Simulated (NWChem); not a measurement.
**C2H5AlSe: a chain of runs**

Wanted: the energy (singlet C2H5AlSe, TPSS-D2/STO-3G), then the energy (singlet AlH3Se, TPSS-D2/STO-3G), then a single-point energy (singlet C2H2, TPSS-D2/STO-3G), then a single-point energy (singlet AlH3Se, TPSS-D2/STO-3G), then the energy (singlet C2H2, TPSS-D2/STO-3G) of C2H5AlSe and its partners. 

Program for the calculation: NWChem 7.3.0.

### 1 The system as given

C2H5AlSe: 9 atoms, total charge 0, spin state singlet.

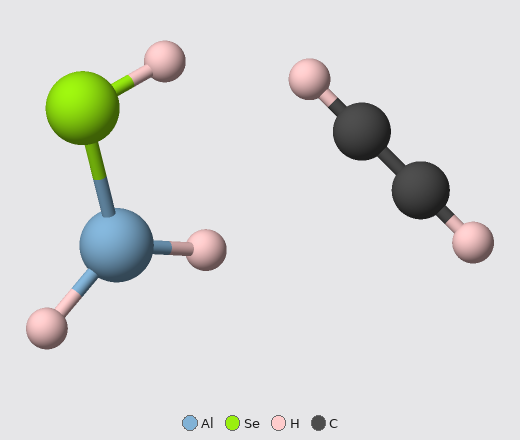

Viewed from a chosen angle; aluminium light blue, selenium green, hydrogen pink, carbon dark grey.

### 2 A single-point energy at TPSS-D2/STO-3G (pair key 8c1ec12415, separation 1.1) (run 1)

a.nw reads:

```
start a
title "C2H5AlSe"
memory total 2200 mb

geometry units au noautosym nocenter noautoz
   Al  -0.84123048  -0.97502309   0.33089104
   Se   1.62580697   2.57255976   1.00382252
   H   -2.35603494  -1.99925465   2.68983617
   H   -0.91474083  -2.20391199  -2.38955868
   H    2.48619928   2.60562997  -1.63499104
   C    0.32299199  -1.38288268  -8.27269185
   C    0.64016362  -3.56906904  -8.75933412
   H    0.04076139   0.56173999  -7.83981229
   H    0.92239422  -5.51369171  -9.19221369
end

basis spherical bse
   * library STO-3G
end

dft
   xc xtpss03 ctpss03
   disp vdw 2
   grid fine
   convergence energy 1e-08
   maxiter 100
   mulliken
   print low
end

task dft energy
```

On the command line:

```console
nwchem a.nw > a.out
```

The log of the run:

```text
Northwest Computational Chemistry Package (NWChem) 7.3.0
             --------------------------------------------------------

           Job information
           ---------------

    nwchem branch   = 7.3.0
    use scalapack   = T
    input           = a.nw
    prefix          = a.
    data base       = ./a.db
    status          = startup
    nproc           =        1

           Memory information
           ------------------

    heap     =     72089594 doubles =      550.0 Mbytes
    stack    =     72089599 doubles =      550.0 Mbytes
    global   =    144179200 doubles =     1100.0 Mbytes (distinct from heap & stack)
    total    =    288358393 doubles =     2200.0 Mbytes
    verify   = yes
    hardfail = no

[... 35 lines left out ...]
            Nuclear Dipole moment (a.u.)
[... 90 lines left out ...]
   convergence    iter        energy       DeltaE   RMS-Dens  Diis-err    time
[... 13 lines left out ...]
         Total DFT energy =    -2692.548806901947
      One electron energy =    -4222.710484406414
           Coulomb energy =     1419.974893874445
    Exchange-Corr. energy =     -119.224936287393
 Nuclear repulsion energy =      229.414846830488
[... 11 lines left out ...]
    Atom       Charge   Shell Charges
 -----------   ------   -------------------------------------------------------
    1 Al  13    12.28   2.00  1.98  5.78  1.12  1.41
    2 Se  34    34.25   2.00  2.00  6.00  2.00  5.97  1.91  4.39  9.99
    3 H    1     1.23   1.23
[... 5 lines of this table left out ...]
    9 H    1     0.88   0.88

     -------------------------------------------
      Total Density - Lowdin Population Analysis
     -------------------------------------------

    Atom       Charge   Shell Charges
 -----------   ------   -------------------------------------------------------
    1 Al  13    12.37   2.00  1.97  5.69  1.10  1.62
    2 Se  34    34.17   2.00  2.00  6.00  2.00  5.95  1.82  4.41  9.99
    3 H    1     1.21   1.21
[... 5 lines of this table left out ...]
    9 H    1     0.92   0.92

 Task  times  cpu:        6.8s     wall:        6.8s
 Total times  cpu:        6.8s     wall:        6.8s
```

It took 7.5 s on 1 thread of Intel Xeon Platinum 8488C (Sapphire Rapids), shared host; peak memory 0.12 GiB.

### 3 AlH3Se: the energy at TPSS-D2/STO-3G (pair key 8c1ec12415, separation 1.1) (run 2)

alh3se.nw reads:

```
start alh3se
title "AlH3Se"
memory 2200 mb

geometry units angstroms noautosym nocenter noautoz
   Al   -0.445160   -0.515960    0.175100
   Se    0.860340    1.361340    0.531200
   H    -1.246760   -1.057960    1.423400
   H    -0.484060   -1.166260   -1.264500
   H     1.315640    1.378840   -0.865200
end

basis spherical bse
   * library STO-3G
end

dft
   xc xtpss03 ctpss03
   disp vdw 2
   grid fine
   convergence energy 1e-08
   maxiter 100
   mulliken
   print low
end

task dft energy
```

On the command line:

```console
nwchem alh3se.nw > alh3se.out
```

The log of the run:

```text
Northwest Computational Chemistry Package (NWChem) 7.3.0
             --------------------------------------------------------

           Job information
           ---------------

    nwchem branch   = 7.3.0
    use scalapack   = T
    input           = alh3se.nw
    prefix          = alh3se.
    data base       = ./alh3se.db
    status          = startup
    nproc           =        1

           Memory information
           ------------------

    heap     =     72089594 doubles =      550.0 Mbytes
    stack    =     72089599 doubles =      550.0 Mbytes
    global   =    144179200 doubles =     1100.0 Mbytes (distinct from heap & stack)
    total    =    288358393 doubles =     2200.0 Mbytes
    verify   = yes
    hardfail = no

[... 37 lines left out ...]
            Nuclear Dipole moment (a.u.)
[... 84 lines left out ...]
   convergence    iter        energy       DeltaE   RMS-Dens  Diis-err    time
[... 11 lines left out ...]
         Total DFT energy =    -2616.160051093423
      One electron energy =    -3933.517256372822
           Coulomb energy =     1289.301045423355
    Exchange-Corr. energy =     -107.649311347338
 Nuclear repulsion energy =      135.707170124440
[... 7 lines left out ...]
     ---------------------------------------------
      Total Density - Mulliken Population Analysis
     ---------------------------------------------

    Atom       Charge   Shell Charges
 -----------   ------   -------------------------------------------------------
    1 Al  13    12.28   2.00  1.98  5.78  1.12  1.41
    2 Se  34    34.25   2.00  2.00  6.00  2.00  5.97  1.91  4.39  9.99
    3 H    1     1.22   1.22
    4 H    1     1.22   1.22
    5 H    1     1.02   1.02

     -------------------------------------------
      Total Density - Lowdin Population Analysis
     -------------------------------------------

    Atom       Charge   Shell Charges
 -----------   ------   -------------------------------------------------------
    1 Al  13    12.37   2.00  1.97  5.69  1.10  1.62
    2 Se  34    34.17   2.00  2.00  6.00  2.00  5.95  1.82  4.41  9.99
    3 H    1     1.21   1.21
    4 H    1     1.21   1.21
    5 H    1     1.04   1.04

 Task  times  cpu:        2.8s     wall:        2.8s
 Total times  cpu:        2.9s     wall:        2.9s
```

It took 3.6 s on 1 thread of Intel Xeon Platinum 8488C (Sapphire Rapids), shared host; peak memory 0.11 GiB.

### 4 C2H2: the energy at TPSS-D2/STO-3G (pair key 8c1ec12415, separation 1.1) (run 3)

c2h2.nw reads:

```
START c2h2
memory total 2200 mb
GEOMETRY noautosym nocenter noautoz
   C      0.170920    -0.731790    -4.377720
   C      0.338760    -1.888670    -4.635240
   H      0.021570     0.297260    -4.148650
   H      0.488110    -2.917720    -4.864310
END
BASIS spherical bse
   * library STO-3G
END
DFT
   xc xtpss03 ctpss03
   disp vdw 2
   grid fine
   convergence energy 1e-08
   iterations 100
   mulliken
   print low
END
TASK dft energy
```

On the command line:

```console
nwchem c2h2.nw > c2h2.out
```

The log of the run:

```text
Northwest Computational Chemistry Package (NWChem) 7.3.0
             --------------------------------------------------------

           Job information
           ---------------

    nwchem branch   = 7.3.0
    use scalapack   = T
    input           = c2h2.nw
    prefix          = c2h2.
    data base       = ./c2h2.db
    status          = startup
    nproc           =        1

           Memory information
           ------------------

    heap     =     72089594 doubles =      550.0 Mbytes
    stack    =     72089599 doubles =      550.0 Mbytes
    global   =    144179200 doubles =     1100.0 Mbytes (distinct from heap & stack)
    total    =    288358393 doubles =     2200.0 Mbytes
    verify   = yes
    hardfail = no

[... 32 lines left out ...]
            Nuclear Dipole moment (a.u.)
[... 76 lines left out ...]
   convergence    iter        energy       DeltaE   RMS-Dens  Diis-err    time
[... 7 lines left out ...]
         Total DFT energy =      -76.388114214155
      One electron energy =     -151.468484821141
           Coulomb energy =       61.811127288128
    Exchange-Corr. energy =      -11.575588332795
 Nuclear repulsion energy =       24.845365114682
[... 1 line left out ...]
    Dispersion correction =       -0.000533463030

 Numeric. integr. density =       13.999999856599

     Total iterative time =      0.5s

     ---------------------------------------------
      Total Density - Mulliken Population Analysis
     ---------------------------------------------

    Atom       Charge   Shell Charges
 -----------   ------   -------------------------------------------------------
    1 C    6     6.12   1.99  1.13  2.99
    2 C    6     6.12   1.99  1.13  2.99
    3 H    1     0.88   0.88
    4 H    1     0.88   0.88

     -------------------------------------------
      Total Density - Lowdin Population Analysis
     -------------------------------------------

    Atom       Charge   Shell Charges
 -----------   ------   -------------------------------------------------------
    1 C    6     6.08   1.99  1.05  3.04
    2 C    6     6.08   1.99  1.05  3.04
    3 H    1     0.92   0.92
    4 H    1     0.92   0.92

 Task  times  cpu:        0.5s     wall:        0.5s
 Total times  cpu:        0.5s     wall:        0.5s
```

It took 1.1 s on 1 thread of Intel Xeon Platinum 8488C (Sapphire Rapids), shared host; peak memory 0.11 GiB.

### 5 AlH3Se among ghost functions: a single-point energy at TPSS-D2/STO-3G (pair key 8c1ec12415, separation 1.1, with ghost functions) (run 4)

alh3se.nw reads:

```
start alh3se
memory total 2200 mb

geometry units angstroms noautosym nocenter noautoz
 Al      -0.445160      -0.515960       0.175100
 Se       0.860340       1.361340       0.531200
 H       -1.246760      -1.057960       1.423400
 H       -0.484060      -1.166260      -1.264500
 H        1.315640       1.378840      -0.865200
 bqC      0.170920    -0.731790    -4.377720
 bqC      0.338760    -1.888670    -4.635240
 bqH      0.021570     0.297260    -4.148650
 bqH      0.488110    -2.917720    -4.864310
end

basis spherical bse
 Al library STO-3G
 Se library STO-3G
 H library STO-3G
 bqC library C STO-3G
 bqH library H STO-3G
end

dft
 xc xtpss03 ctpss03
 disp vdw 2
 grid fine
 convergence energy 1e-08
 maxiter 100
 mulliken
 print low
end

task dft energy
```

On the command line:

```console
nwchem alh3se.nw > alh3se.out
```

The log of the run:

```text
Northwest Computational Chemistry Package (NWChem) 7.3.0
             --------------------------------------------------------

           Job information
           ---------------

    nwchem branch   = 7.3.0
    use scalapack   = T
    input           = alh3se.nw
    prefix          = alh3se.
    data base       = ./alh3se.db
    status          = startup
    nproc           =        1

           Memory information
           ------------------

    heap     =     72089594 doubles =      550.0 Mbytes
    stack    =     72089599 doubles =      550.0 Mbytes
    global   =    144179200 doubles =     1100.0 Mbytes (distinct from heap & stack)
    total    =    288358393 doubles =     2200.0 Mbytes
    verify   = yes
    hardfail = no

[... 34 lines left out ...]
            Nuclear Dipole moment (a.u.)
[... 91 lines left out ...]
   convergence    iter        energy       DeltaE   RMS-Dens  Diis-err    time
[... 11 lines left out ...]
         Total DFT energy =    -2616.160118477369
      One electron energy =    -3933.514440497616
           Coulomb energy =     1289.297984662323
    Exchange-Corr. energy =     -107.649133845457
 Nuclear repulsion energy =      135.707170124440
[... 11 lines left out ...]
    Atom       Charge   Shell Charges
 -----------   ------   -------------------------------------------------------
    1 Al  13    12.28   2.00  1.98  5.78  1.12  1.41
    2 Se  34    34.25   2.00  2.00  6.00  2.00  5.97  1.91  4.39  9.99
    3 H    1     1.22   1.22
[... 5 lines of this table left out ...]
    9 X    0     0.00   0.00

     -------------------------------------------
      Total Density - Lowdin Population Analysis
     -------------------------------------------

    Atom       Charge   Shell Charges
 -----------   ------   -------------------------------------------------------
    1 Al  13    12.37   2.00  1.97  5.69  1.10  1.62
    2 Se  34    34.17   2.00  2.00  6.00  2.00  5.95  1.82  4.41  9.99
    3 H    1     1.21   1.21
[... 5 lines of this table left out ...]
    9 X    0     0.00   0.00

 Task  times  cpu:        5.2s     wall:        5.2s
 Total times  cpu:        5.2s     wall:        5.2s
```

Wall time 6 s (1 thread of Intel Xeon Platinum 8488C (Sapphire Rapids), shared host); peak memory 0.12 GiB.

### 6 C2H2 among ghost functions: a single-point energy at TPSS-D2/STO-3G (pair key 8c1ec12415, separation 1.1, with ghost functions) (run 5)

c2h2.nw reads:

```
start c2h2
title "C2H2 TPSS"
memory total 2200 mb
charge 0

geometry units bohr noautosym nocenter noautoz
   C    0.32299199  -1.38288268  -8.27269185
   C    0.64016362  -3.56906904  -8.75933412
   H    0.04076139   0.56173999  -7.83981229
   H    0.92239422  -5.51369171  -9.19221369
   bqAl    -0.841230    -0.975023     0.330891
   bqSe     1.625807     2.572560     1.003823
   bqH     -2.356035    -1.999255     2.689836
   bqH     -0.914741    -2.203912    -2.389559
   bqH      2.486199     2.605630    -1.634991
end

basis spherical bse
   C library STO-3G
   H library STO-3G
   bqAl library Al STO-3G
   bqSe library Se STO-3G
   bqH library H STO-3G
end

dft
   xc xtpss03 ctpss03
   mult 1
   disp vdw 2
   grid fine
   convergence energy 1e-08
   maxiter 100
   mulliken
   print low
end

task dft energy
```

On the command line:

```console
nwchem c2h2.nw > c2h2.out
```

The log of the run:

```text
Northwest Computational Chemistry Package (NWChem) 7.3.0
             --------------------------------------------------------

           Job information
           ---------------

    nwchem branch   = 7.3.0
    use scalapack   = T
    input           = c2h2.nw
    prefix          = c2h2.
    data base       = ./c2h2.db
    status          = startup
    nproc           =        1

           Memory information
           ------------------

    heap     =     72089596 doubles =      550.0 Mbytes
    stack    =     72089601 doubles =      550.0 Mbytes
    global   =    144179200 doubles =     1100.0 Mbytes (distinct from heap & stack)
    total    =    288358397 doubles =     2200.0 Mbytes
    verify   = yes
    hardfail = no

[... 33 lines left out ...]
            Nuclear Dipole moment (a.u.)
[... 113 lines left out ...]
   convergence    iter        energy       DeltaE   RMS-Dens  Diis-err    time
[... 9 lines left out ...]
         Total DFT energy =      -76.388223796256
      One electron energy =     -151.467004026065
           Coulomb energy =       61.809302429444
    Exchange-Corr. energy =      -11.575352052789
 Nuclear repulsion energy =       24.845363316496
[... 5 lines left out ...]
     Total iterative time =      3.7s

     ---------------------------------------------
      Total Density - Mulliken Population Analysis
     ---------------------------------------------

    Atom       Charge   Shell Charges
 -----------   ------   -------------------------------------------------------
    1 C    6     6.12   1.99  1.13  2.99
    2 C    6     6.12   1.99  1.13  2.99
    3 H    1     0.88   0.88
[... 5 lines of this table left out ...]
    9 X    0     0.00   0.00

     -------------------------------------------
      Total Density - Lowdin Population Analysis
     -------------------------------------------

    Atom       Charge   Shell Charges
 -----------   ------   -------------------------------------------------------
    1 C    6     6.08   1.99  1.05  3.04
    2 C    6     6.08   1.99  1.05  3.04
    3 H    1     0.92   0.92
[... 5 lines of this table left out ...]
    9 X    0     0.00   0.00

 Task  times  cpu:        3.7s     wall:        3.7s
 Total times  cpu:        3.8s     wall:        3.8s
```

Wall time 4.5 s (1 thread of Intel Xeon Platinum 8488C (Sapphire Rapids), shared host); peak memory 0.12 GiB.

### 7 What came out

| quantity | value |
| --- | --- |
| run 1, TPSS-D2/STO-3G: total energy | -2692.54881 Eh |
| run 1, TPSS-D2/STO-3G: dispersion energy | -8.21 kJ/mol |
| AlH3Se: total energy | -2616.16005 Eh |
| AlH3Se: dispersion energy | -4.46 kJ/mol |
| C2H2: total energy | -76.38811 Eh |
| C2H2: dispersion energy | -1.40 kJ/mol |
| AlH3Se among ghost functions: total energy | -2616.16012 Eh |
| AlH3Se among ghost functions: dispersion energy | -4.46 kJ/mol |
| C2H2 among ghost functions: total energy | -76.38822 Eh |
| C2H2 among ghost functions: dispersion energy | -1.40 kJ/mol |
| interaction energy of the rigid parts AlH3Se and C2H2 (parts in their own basis) | -0.017 eV |
| interaction energy of the rigid parts AlH3Se and C2H2 (parts in the whole basis, counterpoise) | -0.013 eV |

What this shows: The interaction energy of the rigid parts AlH3Se and C2H2 (parts in their own basis) is −0.02 eV (−0.4 kcal/mol): the parts attract. The interaction energy of the rigid parts AlH3Se and C2H2 (parts in the whole basis, counterpoise) is −0.01 eV (−1.2 kJ/mol): the parts attract. The basis-set superposition error is 0.5 kJ/mol. Mulliken charges (C2H2) run from -0.12 on C1 to +0.12 on H3; they depend strongly on the basis.
